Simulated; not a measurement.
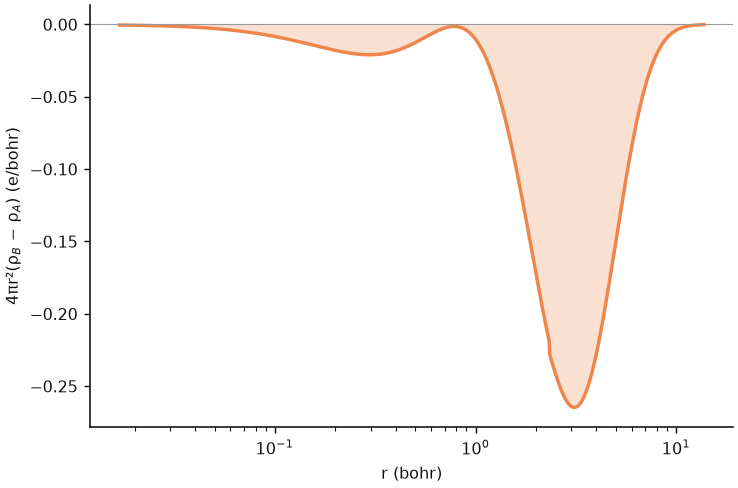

Two charge states of lithium were computed: Li in [He] 2s1; Li⁺ in 1s2. Level of theory: Dirac Kohn-Sham, LDA (Slater exchange, Perdew-Wang correlation), spin-unpolarised, spherical densities, point nucleus. Computed with the in-house radial solver. The speed of light is set to 102.777 atomic units.

The plot shows the radial density of run B less that of run A; on the logarithmic r axis, areas aren't charges.

### Assign A and B and describe the change of the density.

A is Li in [He] 2s1; B is Li⁺ in 1s2. B holds hardly more charge than A anywhere and 1.0 electrons fewer where it is negative (most at r = 3.1 bohr), a net change of −1. The energy of B less that of A is 5.24 eV.

Time and hardware: of two timed runs behind this, the shorter took 0.03 s of wall time and the longer 0.04 s, on one thread of Arm Neoverse N1. The hosts were shared, so the times are rough.
